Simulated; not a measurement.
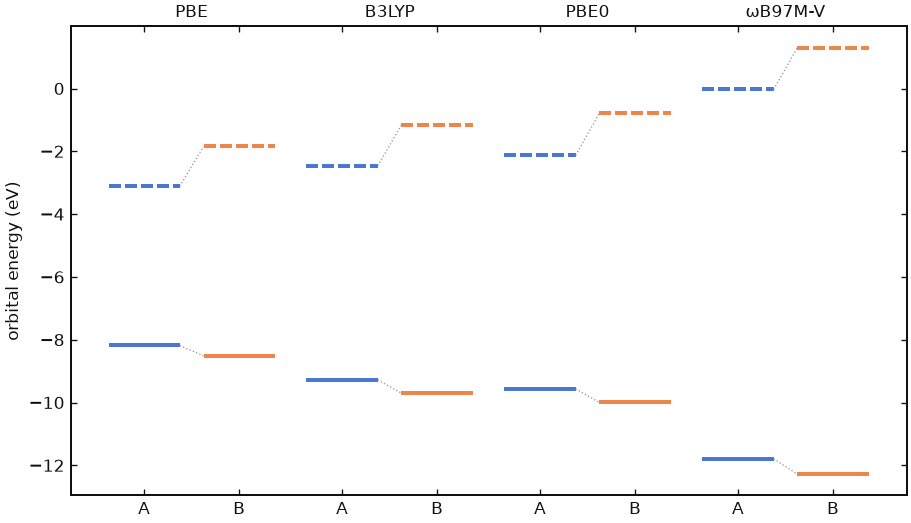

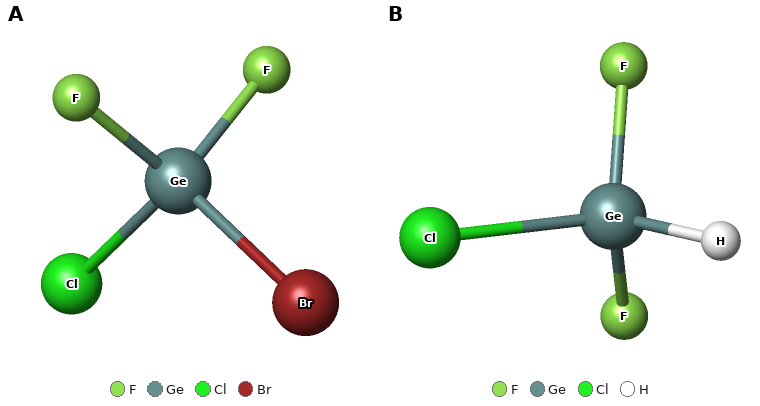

One change: A, GeBrClF₂ (SMILES [F][Ge]([F])([Cl])[Br]), becomes B, GeHClF₂ (SMILES [F][GeH]([F])[Cl]). Br on Ge is replaced by H. HOMO (solid) and LUMO (dashed) computed in def2-TZVPP at PBE0-D4/def2-TZVP geometries, both minima by their frequencies, gas phase. Empty levels above zero depend strongly on the basis.

**What does the change do to HOMO and LUMO?**

PBE: the HOMO falls by 0.33 eV, the LUMO rises by 1.27 eV, and the separation goes from 5.07 to 6.67 eV. B3LYP: the HOMO falls by 0.43 eV, the LUMO rises by 1.30 eV, and the separation goes from 6.82 to 8.55 eV. PBE0: the HOMO falls by 0.43 eV, the LUMO rises by 1.34 eV, and the separation goes from 7.44 to 9.22 eV. ωB97M-V: the HOMO falls by 0.49 eV, the LUMO rises by 1.33 eV, and the separation goes from 11.77 to 13.58 eV.

**Do the functionals agree on the effect?**

They agree on the direction for both levels; the HOMO shift lies between −0.49 and −0.33 eV and the LUMO shift between 1.27 and 1.34 eV, while the separations themselves differ by up to 6.9 eV between functionals.
